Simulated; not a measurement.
# Layer-resolved density of states of TiGe₂N₄ monolayer

The density of states of TiGe₂N₄ monolayer, projected onto the atoms of each layer (PBE-D3(BJ), 18 × 18 k-points in the plane). Symbols along the top name the layers, the dashed line is the valence edge. The brightest or darkest 1 % of values share one colour.

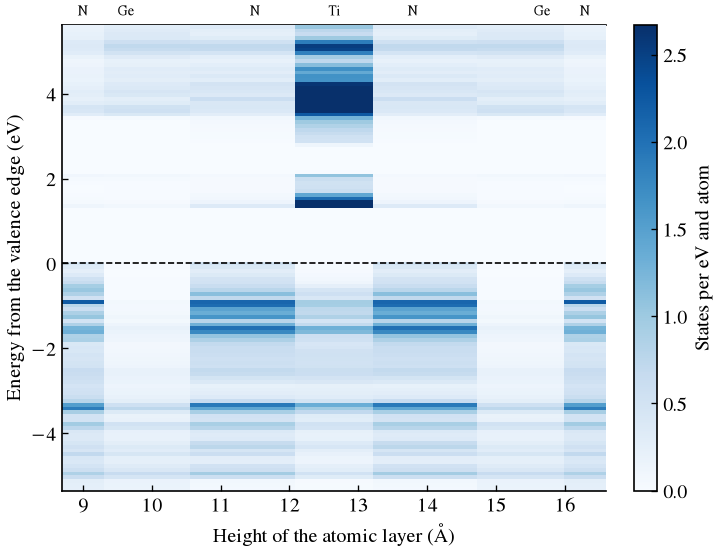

On this mesh of k-points the gap is 1.31 eV, and no layer has states in it. In the top 1 eV of the valence band the N layers at 11.5 and 13.8 Å have the most states per atom (0.83 per eV), in the lowest 1 eV of the conduction band the Ti layer at 12.6 Å (1.56). The sheet is a model: the run doesn't tell whether it can be made.

Values given without a source come from calculations.

Run time: 29 s on 2 threads of Intel Xeon Platinum 8375C at 2.90GHz (Ice Lake), shared host (SCF, bands and DOS, PBE-D3(BJ), TiGe2N4, 7 atoms, k-mesh 18×18×1, cutoff 420 eV).
